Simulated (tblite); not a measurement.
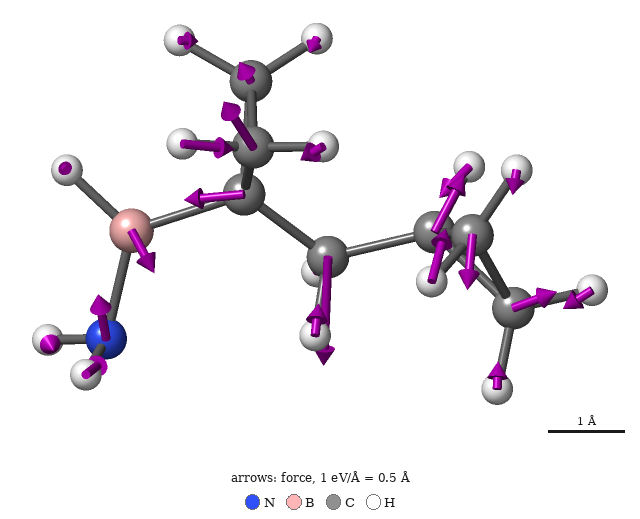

Starting geometry of C7H14BN with the computed forces as purple arrows. Style: ball-and-stick. Shown at a tilt.

Computed with GFN2-xTB geometry optimisation, gas phase (tblite). 

Q: What follows when this structure is relaxed?

A: It isn't relaxed: the largest force vector, on a C atom, is 3.07 eV/Å. The final displacements have little in common with the starting forces (cosine between the two patterns 0.27). The energy falls by 159.5 kJ/mol in 165 geometry steps. The largest move after the best rigid fit is that of an H atom, 1.63 Å. By element the largest moves are H 1.63 Å, C 0.36 Å, B 0.33 Å, N 0.16 Å. Some distances before and after: B–N 1.501 → 1.383 Å, C–H 1.135 → 1.080 Å, C–C 1.483 → 1.529 Å, B–C 1.616 → 1.572 Å. Among the angles between lasting bonds that change: B–N–H 107.9° → 123.9°, B–N–H 108.9° → 123.6°, C–C–H 108.2° → 118.0°. Among other motions, torsion angles change about B–C by about 30°. The run took 2.1 s on 1 thread of Arm Neoverse N1, on a shared host.
